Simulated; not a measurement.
# Dielectric response of AlAs (110) films, part 4 of 5

Wanted: ε of zincblende AlAs (110) by finite fields on slabs, and the band edges against the vacuum where run.

Plane-wave DFT, PBE, built-in PAW (the session's first sound run).

So far, gap on the k-mesh (eV): step 2 (relaxing the film, 10 atoms, units 5) 0.726; step 11 (the relaxed film, single point, 16 atoms, units 8) 0.933; step 12 (atoms held, 16 atoms, units 8, field 0.1 V/Å) 0.868; step 13 (single point, 16 atoms, units 8, field -0.1 V/Å) 0.868; step 15 (relaxing the film, 24 atoms, units 12) 0.925.

### Step 17. The relaxed film, single point, 24 atoms, units 12

The next thickness, treated alike, so that differences show the interior and the faces cancel.

Contents of input.yaml:

```yaml
crystal:
  lattice:
    - [4.00222438, 0.0, 0.0]
    - [0.0, 5.66, 0.0]
    - [0.0, 0.0, 40.0122340983]
  atoms:
    - { symbol: Al, position: [0.5, 0.5670284324, 0.2318223345] }
    - { symbol: As, position: [0.0, 0.7739414369, 0.2134228215] }
    - { symbol: Al, position: [0.0, -0.0157085322, 0.2679040434] }
    - { symbol: As, position: [0.5, 0.2389996687, 0.2712720625] }
    - { symbol: Al, position: [0.5, 0.4902656181, 0.3222627309] }
    - { symbol: As, position: [0.0, 0.7456578997, 0.3206521451] }
    - { symbol: Al, position: [0.0, -0.0105548443, 0.3720564468] }
    - { symbol: As, position: [0.5, 0.2424908707, 0.3729480381] }
    - { symbol: Al, position: [0.5, 0.4906943728, 0.4237695091] }
    - { symbol: As, position: [0.0, 0.7435505917, 0.4232871559] }
    - { symbol: Al, position: [0.0, -0.0096172932, 0.4743284085] }
    - { symbol: As, position: [0.5, 0.2432517108, 0.4746749572] }
    - { symbol: Al, position: [0.5, 0.4903827086, 0.52567159] }
    - { symbol: As, position: [0.0, 0.7432517143, 0.5253250362] }
    - { symbol: Al, position: [0.0, -0.0093056154, 0.5762304901] }
    - { symbol: As, position: [0.5, 0.2435506029, 0.5767128393] }
    - { symbol: Al, position: [0.5, 0.4894451669, 0.6279435539] }
    - { symbol: As, position: [0.0, 0.7424908856, 0.6270519602] }
    - { symbol: Al, position: [0.0, -0.0097343655, 0.6777372709] }
    - { symbol: As, position: [0.5, 0.2456579155, 0.6793478557] }
    - { symbol: Al, position: [0.5, 0.4842914769, 0.7320959598] }
    - { symbol: As, position: [0.0, 0.7389996804, 0.7287279399] }
    - { symbol: Al, position: [0.0, 0.0670284496, 0.7681776682] }
    - { symbol: As, position: [0.5, 0.2739414482, 0.7865771823] }
kpoints:
  mp_grid: { grid: [8, 6, 1] }
hamiltonian:
  xc: pbe
scf:
  occupations: { method: fixed }
  convergence: { dr2_threshold: 1.0e-09 }
efield:
  axis: 3
  dipole_correction: true
  ramp_position: 0.97
  ramp_width: 0.06
output:
  eigenvalues: true
  dos: { projected: true, e_range: [-7, 7] }
  write_potential: true
  write_density: true
  volumetric_format: npy
checkpoint:
  write: end12.run
  compress: false
  write_wavefunctions: false
```

On the command line:

```console
$ dft run input.yaml --threads 4 --pin off --max-ram 8192MiB --backend cpu --events-out ev --progress --plain --runs-dir out
```

Numbers of over 12 decimals in the logs are rounded to 6 here.

Log:

```text
[...]
Crystal: 24 atoms, lattice volume = 906.381 Å³
Basis set: ecut = 420 eV, 17815 PW (Γ)
Bands: 132, of which v1, the nominal top of the filled ones, is band 108 counted from 1 (107 counted from 0)
Symmetry: 2 space group operations
k-points: 20 of 48 (time reversal used)
[...]
k-point 0: bands = [... 104 lower, 1.6567, 1.6688, 1.7594, 1.7926, 3.2553, 3.4770, 3.6276, 3.7261, ... 20 higher]
  k-point 1: bands = [... 104 lower, 1.5093, 1.5126, 1.5616, 1.5679, 3.3867, 3.6021, 3.8790, 4.0822, ... 20 higher]
  k-point 2: bands = [... 104 lower, 1.1634, 1.1676, 1.2757, 1.3084, 3.6992, 3.8364, 4.0947, 4.1122, ... 20 higher]
  k-point 19: bands = [... 104 lower, 0.8682, 0.8682, 1.1737, 1.1738, 3.5252, 3.5252, 4.1756, 4.1757, ... 20 higher]
[key lines of the parts left out:]
SCF converged after 11 iterations
Free energy (F): -64733.307149 eV
Fermi energy:    1.792638 eV
Dipole field:    D = -0.000003 V/Å  (p = -0.000013 e·Å, saw-weighted, corrected)
Work function:   Φ+ = 5.2125 eV   Φ− = 5.2124 eV
```

Wall time 2.3 min (4 threads of Arm Neoverse V1, shared host); peak memory 3.9 GiB.

Running mean over 2.001 Å of the planar mean; the ramp of the sawtooth is left out. Electron's electrostatic potential energy less the highest filled level against z:

| z (Å) | electron's electrostatic potential energy less the highest filled level (eV) |
| --- | --- |
| 4 | 5.21 |
| 6 | 5.15 |
| 8 | 1.71 |
| 10 | -1.86 |
| 12 | -1.07 |
| 14 | -1.21 |
| 16 | -1.17 |
| 18 | -1.21 |
| 20 | -1.18 |
| 22 | -1.21 |
| 24 | -1.17 |
| 26 | -1.21 |
| 28 | -1.07 |
| 30 | -1.86 |
| 32 | 1.67 |
| 34 | 5.15 |
| 36 | 5.21 |

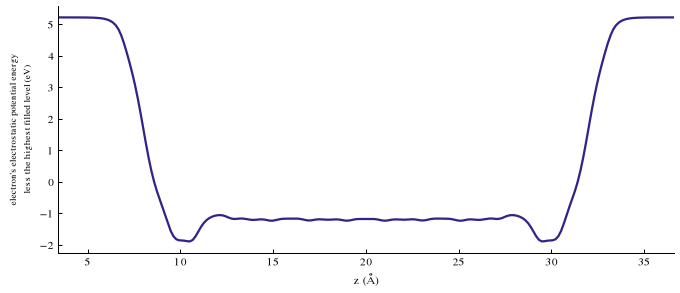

Electron's electrostatic potential energy less the highest filled level, plotted against z.

The gap is 0.92 eV, with the valence edge 5.21 eV and the conduction edge 4.29 eV under the upper vacuum level.

### Step 18. Atoms held, 24 atoms, units 12, field 0.1 V/Å

Changes to input.yaml since step 17:

```diff
@@ -36,3 +36,3 @@
   occupations: { method: fixed }
-  convergence: { dr2_threshold: 1.0e-09 }
+  convergence: { dr2_threshold: 1.0e-10 }
 efield:
@@ -42,5 +42,4 @@
   ramp_width: 0.06
+  amplitude: 0.1
 output:
-  eigenvalues: true
-  dos: { projected: true, e_range: [-7, 7] }
   write_potential: true
@@ -48,5 +47 @@
   volumetric_format: npy
-checkpoint:
-  write: end12.run
-  compress: false
-  write_wavefunctions: false
```

Log:

```text
[...]
Crystal: 24 atoms, lattice volume = 906.381 Å³
Basis set: ecut = 420 eV, 17815 PW (Γ)
Bands: 132, of which v1, the nominal top of the filled ones, is band 108 counted from 1 (107 counted from 0)
Symmetry: 2 space group operations
k-points: 20 of 48 (time reversal used)
[...]
k-point 0: bands = [... 104 lower, 1.6575, 1.6694, 1.7406, 1.8395, 3.2368, 3.4757, 3.6045, 3.7451, ... 20 higher]
  k-point 1: bands = [... 104 lower, 1.4893, 1.5418, 1.5445, 1.6365, 3.3659, 3.6094, 3.8726, 4.0181, ... 20 higher]
  k-point 2: bands = [... 104 lower, 1.1649, 1.2133, 1.2575, 1.3777, 3.6602, 3.8662, 4.0667, 4.0962, ... 20 higher]
  k-point 19: bands = [... 104 lower, 0.8458, 0.9188, 1.0798, 1.2698, 3.4359, 3.6089, 4.1588, 4.1889, ... 20 higher]
[key lines of the parts left out:]
SCF converged after 15 iterations
Free energy (F): -64733.321391 eV
Fermi energy:    1.839454 eV
Dipole field:    D = 0.056869 V/Å  (p = 0.284855 e·Å, saw-weighted, corrected)
```

Wall time 2.5 min (4 threads); peak memory 3.8 GiB.

The dipole is 0.285 e·Å, and the gap on the mesh 0.782 eV.

### Step 19. Single point, 24 atoms, units 12, field -0.1 V/Å

Changes to input.yaml since step 18:

```diff
@@ -42,3 +42,3 @@
   ramp_width: 0.06
-  amplitude: 0.1
+  amplitude: -0.1
 output:
```

Log:

```text
[...]
Crystal: 24 atoms, lattice volume = 906.381 Å³
Basis set: ecut = 420 eV, 17815 PW (Γ)
Bands: 132, of which v1, the nominal top of the filled ones, is band 108 counted from 1 (107 counted from 0)
Symmetry: 2 space group operations
k-points: 20 of 48 (time reversal used)
[...]
k-point 0: bands = [... 104 lower, 1.6575, 1.6694, 1.7406, 1.8395, 3.2368, 3.4757, 3.6045, 3.7451, ... 20 higher]
  k-point 1: bands = [... 104 lower, 1.4894, 1.5418, 1.5445, 1.6365, 3.3659, 3.6094, 3.8726, 4.0181, ... 20 higher]
  k-point 2: bands = [... 104 lower, 1.1650, 1.2133, 1.2575, 1.3777, 3.6602, 3.8662, 4.0667, 4.0962, ... 20 higher]
  k-point 19: bands = [... 104 lower, 0.8458, 0.9188, 1.0798, 1.2699, 3.4359, 3.6089, 4.1589, 4.1889, ... 20 higher]
[key lines of the parts left out:]
SCF converged after 15 iterations
Free energy (F): -64733.321390 eV
Fermi energy:    1.839457 eV
Dipole field:    D = -0.056868 V/Å  (p = -0.284848 e·Å, saw-weighted, corrected)
```

Wall time 2.5 min (4 threads); peak memory 3.9 GiB.

The dipole is -0.285 e·Å, and the gap on the mesh 0.782 eV.

### Step 20. Response with the atoms held, 24 atoms, units 12

This step: plane-wave DFT, PBE, built-in PAW; response to a field along the normal, atoms held.

Local field over the applied field, running mean. From the potentials at -0.1 and 0.1 V/Å; running mean over 2.001 Å, taken twice. Local field over applied field against z:

| z (Å) | local field over applied field |
| --- | --- |
| 5.0 | 0.984 |
| 7.5 | 0.528 |
| 10.0 | 0.0819 |
| 12.5 | 0.0972 |
| 15.0 | 0.104 |
| 17.5 | 0.104 |
| 20.0 | 0.104 |
| 22.5 | 0.104 |
| 25.0 | 0.104 |
| 27.5 | 0.0972 |
| 30.0 | 0.0819 |
| 32.5 | 0.524 |
| 35.0 | 0.984 |

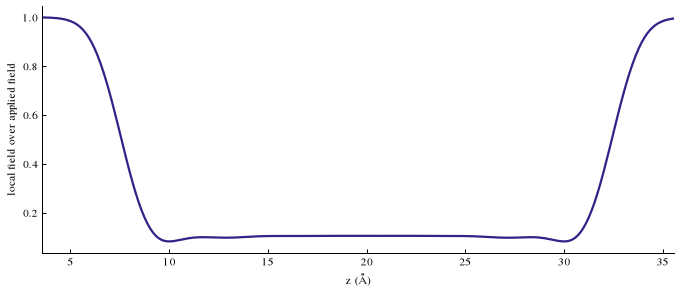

Local field over applied field against z.

The induced dipole is that of a conductor 22.75 Å thick.

### Step 21. Relaxing in the field, 24 atoms, units 12, field 0.05 V/Å

This step: plane-wave DFT, PBE, built-in PAW.

The same pair of relaxations in the field for this thickness.

Changes to input.yaml since step 19:

```diff
@@ -42,3 +42,6 @@
   ramp_width: 0.06
-  amplitude: -0.1
+  amplitude: 0.05
+relax:
+  f_tol: 0.0006
+  max_steps: 70
 output:
```

Log:

```text
[...]
Crystal: 24 atoms, lattice volume = 906.381 Å³
Basis set: ecut = 420 eV, 17815 PW (Γ), exchange–correlation on 54×80×540 points (8 copies of the dense FFT grid, shifted against one another)
Bands: 132, of which v1, the nominal top of the filled ones, is band 108 counted from 1 (107 counted from 0)
Symmetry: 2 space group operations
k-points: 20 of 48 (time reversal used)
[...]
- { symbol: Al, position: [0.5, 0.489441, 0.627951] }
    - { symbol: As, position: [0.0, 0.742491, 0.627045] }
    - { symbol: Al, position: [0.0, -0.00969254, 0.677755] }
    - { symbol: As, position: [0.5, 0.245698, 0.679331] }
    - { symbol: Al, position: [0.5, 0.484327, 0.732109] }
    - { symbol: As, position: [0.0, 0.739062, 0.728722] }
    - { symbol: Al, position: [0.0, 0.067105, 0.768199] }
    - { symbol: As, position: [0.5, 0.274067, 0.786571] }
[key lines of the parts left out:]
SCF converged after 8 iterations
Free energy (F): -64733.310413 eV
Fermi energy:    1.804632 eV
Dipole field:    D = 0.028968 V/Å  (p = 0.145099 e·Å, saw-weighted, corrected)
```

Elapsed: 4.5 min, on 4 threads; peak memory 3.1 GiB.

Hardly anything moved in the relaxation; the energy changed by under 0.2 meV an atom.

The relaxation took 3 steps and lowered the energy by 6.8e-5 eV; the largest force on the free atoms ends at 1.8e-4 eV/Å.

The dipole is 0.145 e·Å, and the gap on the mesh 0.873 eV.

### Step 22. Relaxing in the field, 24 atoms, units 12, field -0.05 V/Å

The opposite sign, again from the field-free geometry; the difference of the two cancels what relaxes without a field.

Changes to input.yaml since step 21:

```diff
@@ -42,3 +42,3 @@
   ramp_width: 0.06
-  amplitude: 0.05
+  amplitude: -0.05
 relax:
```

Log:

```text
[...]
Crystal: 24 atoms, lattice volume = 906.381 Å³
Basis set: ecut = 420 eV, 17815 PW (Γ), exchange–correlation on 54×80×540 points (8 copies of the dense FFT grid, shifted against one another)
Bands: 132, of which v1, the nominal top of the filled ones, is band 108 counted from 1 (107 counted from 0)
Symmetry: 2 space group operations
k-points: 20 of 48 (time reversal used)
[...]
- { symbol: Al, position: [0.5, 0.489421, 0.627934] }
    - { symbol: As, position: [0.0, 0.742476, 0.627068] }
    - { symbol: Al, position: [0.0, -0.00974322, 0.677729] }
    - { symbol: As, position: [0.5, 0.245650, 0.679369] }
    - { symbol: Al, position: [0.5, 0.484316, 0.732088] }
    - { symbol: As, position: [0.0, 0.738968, 0.728738] }
    - { symbol: Al, position: [0.0, 0.066981, 0.768159] }
    - { symbol: As, position: [0.5, 0.273827, 0.786587] }
[key lines of the parts left out:]
SCF converged after 8 iterations
Free energy (F): -64733.310413 eV
Fermi energy:    1.804632 eV
Dipole field:    D = -0.028968 V/Å  (p = -0.145099 e·Å, saw-weighted, corrected)
```

Wall time 4.3 min (4 threads); peak memory 3.1 GiB; 17 min of CPU time.

Hardly anything moved in the relaxation; the energy changed by under 0.2 meV an atom.

The relaxation took 3 steps and lowered the energy by 6.8e-5 eV; the largest force on the free atoms ends at 1.8e-4 eV/Å.

The dipole is -0.145 e·Å, and the gap on the mesh 0.873 eV.

### Step 23. Response with the atoms relaxed, 24 atoms, units 12

This step: plane-wave DFT, PBE, built-in PAW; response to a field along the normal, atoms relaxed.

This step gave:

```yaml
equivalent_conductor_thickness_p_eps_0ae: 23.18 Å
inner_field_over_outer_field: 0.08633
local_eps_in_the_middle: 11.58
```

Local field over the applied field, running mean. From the potentials at -0.05 and 0.05 V/Å; running mean over 2.001 Å, taken twice. Local field over applied field against z:

| z (Å) | local field over applied field |
| --- | --- |
| 4 | 0.998 |
| 6 | 0.906 |
| 8 | 0.376 |
| 10 | 0.0371 |
| 12 | 0.0975 |
| 14 | 0.0790 |
| 16 | 0.0876 |
| 18 | 0.0833 |
| 20 | 0.0869 |
| 22 | 0.0833 |
| 24 | 0.0876 |
| 26 | 0.0790 |
| 28 | 0.0974 |
| 30 | 0.0374 |
| 32 | 0.372 |
| 34 | 0.904 |

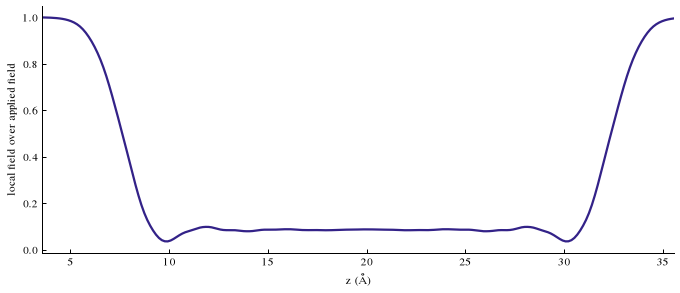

Local field over applied field against z.

The induced dipole is that of a conductor 23.18 Å thick.

### Step 24. Electronic ε from the series

This step: plane-wave DFT, PBE, built-in PAW; permittivity from the thickness series, atoms held.

Each added layer adds t(1 − 1/ε) to the dipole term, so the slope against thickness gives ε without a choice of where the film ends.

Numbers from this step:

* slope: 0.8949
* intercept of the fit: 2.230 Å
* ε of the interior: 9.519

Table of equivalent conductor thickness by distance between the outer atoms:

| distance between the outer atoms (Å) | equivalent conductor thickness (Å) |
| --- | --- |
| 8.63 | 9.96 |
| 14.78 | 15.5 |
| 22.93 | 22.8 |

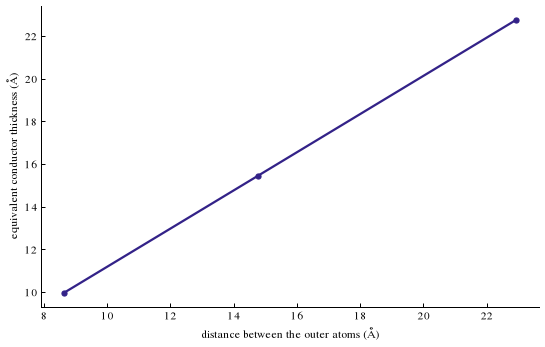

Equivalent conductor thickness against distance between the outer atoms.

By hand, from the thinnest and the thickest film: slope = (22.754 − 9.956) / (22.933 − 8.632) = 0.895, so ε = 1/(1 − 0.895) = 9.51.

### Step 25. Static ε from the series

This step: plane-wave DFT, PBE, built-in PAW; permittivity from the thickness series, atoms relaxed.

The same fit for the relaxed films. The nearer its slope lies to 1, the more ε hangs on small errors.

This step gave:

- slope: 0.9134
- intercept of the fit: 2.235 Å
- ε of the interior: 11.54

The equivalent conductor thickness by distance between the outer atoms:

| distance between the outer atoms (Å) | equivalent conductor thickness (Å) |
| --- | --- |
| 8.63 | 10.1 |
| 22.93 | 23.2 |

By hand, from the thinnest and the thickest film: slope = (23.181 − 10.119) / (22.933 − 8.632) = 0.913, so ε = 1/(1 − 0.913) = 11.5. One nm of such a film has the capacitance of 3.9/11.5 = 0.34 nm of SiO₂ (its equivalent oxide thickness).

### Step 26. The bulk crystal

This step: plane-wave DFT, PBE, built-in PAW.

System of this step: zincblende AlAs. It takes space group F-43m (No. 216, cubic). The conventional cell has a = 5.660 Å, b = 5.660 Å, c = 5.660 Å, α = 90.00°, β = 90.00°, γ = 90.00°. Al has 4 As at 2.45 Å nearest. Nearest to As lie 4 Al at 2.45 Å. Farther neighbours are not listed.

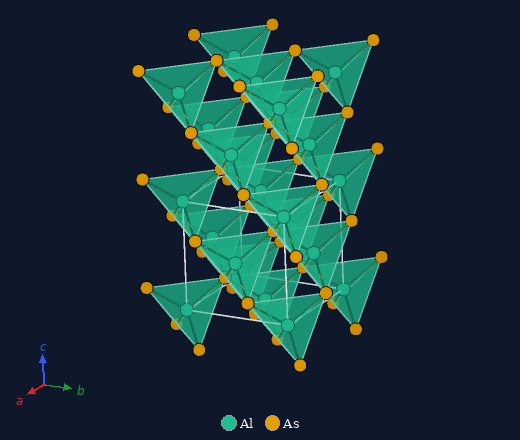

The cell of this step (aluminium teal, arsenic orange). 1×1×2 conventional cells are drawn. Some periodic images of atoms are drawn too.

Band edges are better read in the bulk than in a thin slab, where confinement and surface states shift them. The bulk run gives them against its mean potential.

Contents of input.yaml:

```yaml
crystal:
  lattice:
    - [0.0, 2.83, 2.83]
    - [2.83, 0.0, 2.83]
    - [2.83, 2.83, 0.0]
  atoms:
    - { symbol: Al, position: [0.0, 0.0, 0.0] }
    - { symbol: As, position: [0.25, 0.25, 0.25] }
kpoints:
  mp_grid: { grid: [10, 10, 10] }
  band_path: { path: [VBM, CBM], npoints: 1 }
hamiltonian:
  xc: pbe
scf:
  occupations: { method: fixed }
  convergence: { dr2_threshold: 1.0e-09 }
output:
  eigenvalues: true
checkpoint:
  write: bulk.run
  compress: false
  write_wavefunctions: false
```

Log:

```text
[...]
Crystal: 2 atoms, lattice volume = 45.330 Å³
Basis set: ecut = 420 eV, 893 PW (Γ)
Bands: 13, of which v1, the nominal top of the filled ones, is band 9 counted from 1 (8 counted from 0)
Symmetry: 24 space group operations
[...]
k-points: 47 of 1000 (time reversal used)
[...]
SCF iter   1: F=—  HF=-5394.603525 eV  |F-HF|=—  |Δ(HF+E_count)|=         —  Δρ=1.69e-3  dr2=2.38e-3  ethr=1.77e-3  ⟨swp⟩=4.8  Hψ=3153  notcnv=0  defer=87
[...]
SCF iter   6: F=-5394.602691 eV  HF=-5394.602691 eV  |F-HF|=7.87e-10  |Δ(HF+E_count)|=  4.83e-10  Δρ=6.49e-7  dr2=2.22e-10  ethr=5.56e-12  ⟨swp⟩=4.1  Hψ=2418  notcnv=0
SCF 1 converged in 6 iterations: F = -5394.602691 eV  dr2 = 2.22e-10
[...]
SCF converged after 6 iterations
Free energy (F): -5394.602691 eV
[...]
Internal energy: -5394.602691 eV  (E = F + TS)
E sigma→0 (E₀):  -5394.602691 eV
Fermi energy:    6.370804 eV
[...]
--- Band table (eV; the first three rows and the last of 47) ---
  k-point 0: bands = [... 5 lower, -5.4951, 6.3708, 6.3708, 6.3708, 8.4284, 10.6757, 10.6757, 10.6757]
  k-point 1: bands = [... 5 lower, -5.3968, 5.3403, 6.2639, 6.2639, 9.0657, 10.8670, 10.8670, 10.8790]
  k-point 2: bands = [... 5 lower, -5.1150, 3.7503, 6.0226, 6.0226, 9.1429, 11.2138, 11.2138, 12.0594]
  k-point 46: bands = [... 5 lower, -3.5016, 1.2517, 3.2939, 3.6062, 10.1241, 11.1395, 12.7602, 13.4115]
```

Elapsed: 2 s, on 4 threads; peak memory 0.31 GiB; 6.2 s of CPU time.

This step gave:

```
gap on the k-mesh                  : 1.445 eV
gap along the path                 : 1.445 eV
smallest direct gap along the path : 2.058 eV
gap, the smaller of path and mesh  : 1.445 eV
```

The gap is 1.44 eV.

### Step 27. Band edges against the vacuum, levels PBE

This step: plane-wave DFT, PBE, built-in PAW; band edges against the vacuum, bulk levels by PBE.

System of this step: AlAs (110), 12 units. The cell holds 24 atoms: 12 Al and 12 As. Cell: a = 4.002 Å, b = 5.660 Å, c = 40.012 Å, α = 90.0°, β = 90.0°, γ = 90.0°. It derives from AlAs (zincblende AlAs). Vacuum lies along c.

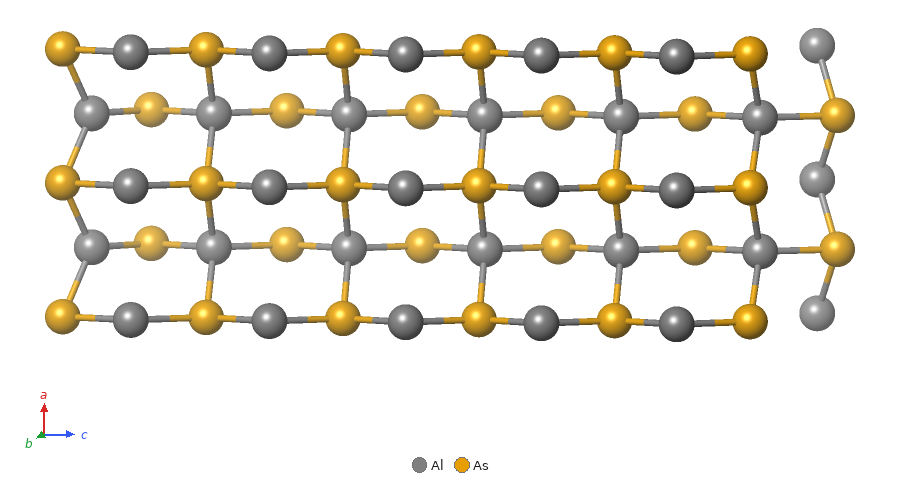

The cell of this step (aluminium grey, arsenic orange). 2×1×1 cells are drawn. Some periodic images of atoms are drawn too.

The averaged potential in the middle of the thickest slab ties the bulk's levels to the vacuum level.

Contents of align.yaml:

```yaml
surface:
  bulk: { run: bulk.run }
  slab: { run: end12.run, axis: 3 }
  face: plus
  period: 2.00111
```

On the command line:

```console
$ dft align-bands align.yaml -- --threads 4 --pin off
```

Log:

```text
plus face
ionisation energy 5.156 eV
electron affinity 3.712 eV
  bulk: levels by pbe on the potential of pbe; from 19.01 to 21.01 Å its average varies by 0.0554 eV and climbs by -0.0000; the bulk's density to 1.97 % (its layers are strained against the bulk's: take a thicker slab or side, or run the bulk at their strain)
  vacuum: slopes by 0.0000 eV/Å; line-up 6.4120 eV
  the slab's own level stands -0.056 eV from the bulk's
  of the slab's run: its band edges are its mesh's, and a band can turn off it. A run with kpoints.band_path: { path: [VBM, CBM], npoints: 1 } finds the zone's; the potential's macroscopic average varies by 0.0554 eV from 19.006 to 21.007 Å, more than 0.03 eV: the crystal is too thin there to have an interior, or the window reaches out of it, or the period is not the layers'
```

The job ended after 0.07 s (4 threads).

Numbers from this step:

| Property | Result |
| --- | --- |
| ionisation energy | 5.156 eV |
| electron affinity | 3.712 eV |
| slab level shift | -0.05614 eV |

Check by hand: ionisation energy less affinity, 5.16 − (3.71) = 1.44 eV, is the bulk gap at this level.

The program warns that the averaged potential varies by 0.06 eV in the slab's middle, which these edges carry as an error.

(Part 4 of 5 ends here.)

[Logs are printed without paths, hosts, clocks, repeated set-up lines and the standing remarks that a program may print on its own settings, such as how far it seeks lower states.]

[Hosts, paths, dates, database ids (printed as entryN), source tags and the programs' standing remarks are cut or masked in the printed files.]

[Maps of the electrostatic potential energy from the program leave out the sawtooth potential of an applied field or a dipole correction, so their vacuum need not be flat; planar profiles and work functions include it.]
